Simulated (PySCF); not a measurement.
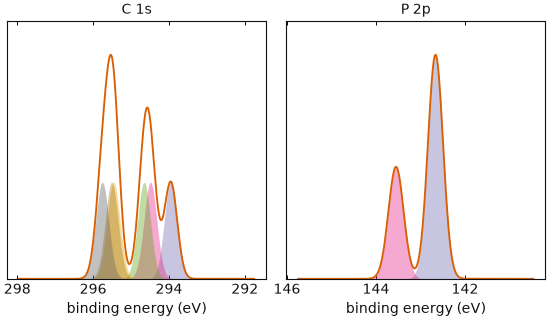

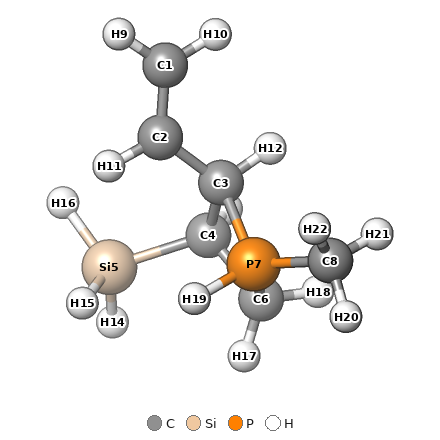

Simulated XPS of C₆H₁₄PSi⁺, SMILES C=C[C@@H]1[C@H]([SiH3])C[P@H+]1C. Vertical core-electron binding energies by ΔSCF (SCAN, pcX-2 on the ionised atom, pcseg-1 elsewhere, spin-free X2C; PySCF 2.14.0, at a PBE0-D3(BJ)/def2-SVP geometry (no frequency check)), gas phase, against the vacuum level. One atom of each kind was ionised; within a panel, areas follow the number of like atoms and 2j + 1 (2p levels are split by first-order spin-orbit coupling, an approximation), each panel is scaled alone, Gaussians of 0.4 eV full width. Only the regions named are shown. Lines closer than the width merge in the curve.

> Which atoms give which peak?

| level | atoms | binding energy (eV) |
| --- | --- | --- |
| C 1s | C8 | 295.8 |
| C 1s | C3 | 295.5 |
| C 1s | C6 | 295.5 |
| C 1s | C4 | 294.7 |
| C 1s | C2 | 294.5 |
| C 1s | C1 | 294.0 |
| P 2p1/2 | P7 | 143.5 |
| P 2p3/2 | P7 | 142.7 |

> How large is the chemical shift across the C 1s region?

1.8 eV, from C1 at 294.0 eV to C8 at 295.8 eV.

Caveats: one conformer of a flexible molecule.

The PySCF run behind this (22 atoms in its input) took 3.4 min of wall time on one thread of Arm Neoverse V2, with a peak memory of 0.81 GiB. The host was shared with other jobs.
